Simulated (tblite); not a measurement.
Run report: C$_{5}$H$_{12}$F$_{3}$PSi, frequency calculation

System: C$_{5}$H$_{12}$F$_{3}$PSi, SMILES CC(C)P(C[SiH3])C(F)(F)F.
Method: GFN2-xTB harmonic vibrations, gas phase (tblite 0.8.0).

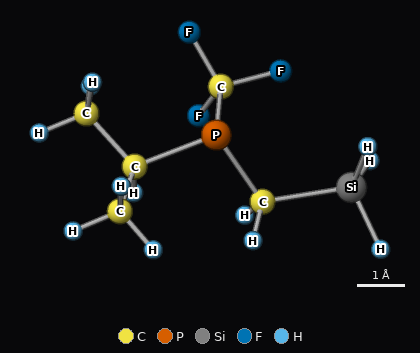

Fig. 1: The input geometry (ball-and-stick view, seen at a tilt).

## Key numbers

- outcome: converged
- total energy: −959.9264 eV
- zero-point energy: 98.9260 kcal/mol
- hardware: 1 CPU thread, shared host
- wall time: 1 s
- peak memory: 0.18 GiB

## The input
```
{"job": {"kind": "ir", "xc": "GFN2-xTB", "basis": "xTB"}, "charge": 0, "multiplicity": 1}
C     -2.339274     0.841235     0.741979
C     -1.376801     0.148263    -0.220251
C     -2.033945    -1.097545    -0.812597
P      0.193352    -0.396540     0.663123
C      1.329512    -0.543619    -0.783084
Si     3.141712    -0.977909    -0.322047
C      0.777718     1.326755     1.181868
F      2.073330     1.303189     1.539073
F      0.667734     2.264524     0.222304
F      0.109907     1.793527     2.247565
H     -3.307245     0.973796     0.261166
H     -1.975742     1.822330     1.036806
H     -2.481284     0.241832     1.640039
H     -1.103459     0.836424    -1.031070
H     -1.371880    -1.605592    -1.511415
H     -2.300440    -1.796815    -0.021604
H     -2.942355    -0.823352    -1.346146
H      1.277210     0.366426    -1.385393
H      0.926660    -1.359248    -1.386638
H      3.916063     0.241580    -0.120512
H      3.125693    -1.820639     0.871665
H      3.683124    -1.719235    -1.465682
```

The first line tells a small driver script what to run in tblite; the rest is the geometry in Å.

Run as:
```bash
OMP_NUM_THREADS=1 python <driver script> task.json out
```

## The program's output
```
mode    cm-1     km/mol
  1     -27.4      0.21
  2      41.6      0.23
  3      47.7      0.06
  4     102.6      0.53
  5     119.4      1.27
  6     138.8      2.83
  7     171.8      1.27
  8     188.4      0.91
  9     199.7      0.51
 10     216.4      1.09
 11     256.1      1.85
 12     272.4      2.20
 13     291.4      2.20
 14     342.1      2.34
 15     404.4     10.83
 16     432.3     21.46
 17     468.7      3.74
 18     483.7     13.52
 19     521.8     24.79
 20     538.8     21.43
 21     658.4     20.63
 22     662.3     13.05
 23     688.0     19.99
 24     722.9     44.94
 25     761.2    187.80
 26     777.7    318.69
 27     791.7    282.55
 28     812.7     88.89
 29     927.0      5.89
 30     941.5      3.16
 31     983.3      1.32
 32    1027.2    203.51
 33    1030.8    106.48
 34    1043.9    127.22
 35    1055.8     35.88
 36    1088.6    175.35
 37    1127.5      1.07
 38    1142.7     22.76
 39    1163.6      4.67
 40    1238.7     22.22
 41    1283.4      0.42
 42    1409.7      5.58
 43    1417.9      7.07
 44    1423.2      2.06
 45    1484.6      1.37
 46    1494.9      3.41
 47    1496.1      3.06
 48    1509.6      6.02
 49    2247.0    316.16
 50    2287.9    220.20
 51    2315.5    262.82
 52    2886.2     18.19
 53    2943.4      9.35
 54    2963.0     13.37
 55    3015.0      2.38
 56    3018.0     26.56
 57    3018.9     52.67
 58    3023.7     40.56
 59    3028.8     18.08
 60    3049.5     13.74
```

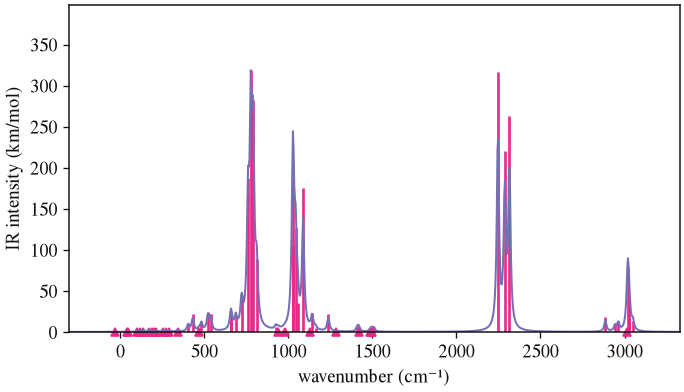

Fig. 2: Harmonic infrared spectrum, unscaled: sticks (degenerate modes added up, dark ones marked on the axis) with a Lorentzian envelope of 16 cm⁻¹ full width, scaled to the tallest stick; imaginary modes are drawn at negative wavenumbers. 60 modes from 27i to 3050 cm⁻¹, 1 imaginary beyond 8i (27i cm⁻¹): not a clean minimum; so soft a mode can be a shallow saddle, an incomplete relaxation or noise of the force constants. The strongest line is at 778 cm⁻¹ (319 km/mol).

Hardware: one thread of Intel Xeon 6975P-C. The machine was shared with other jobs.
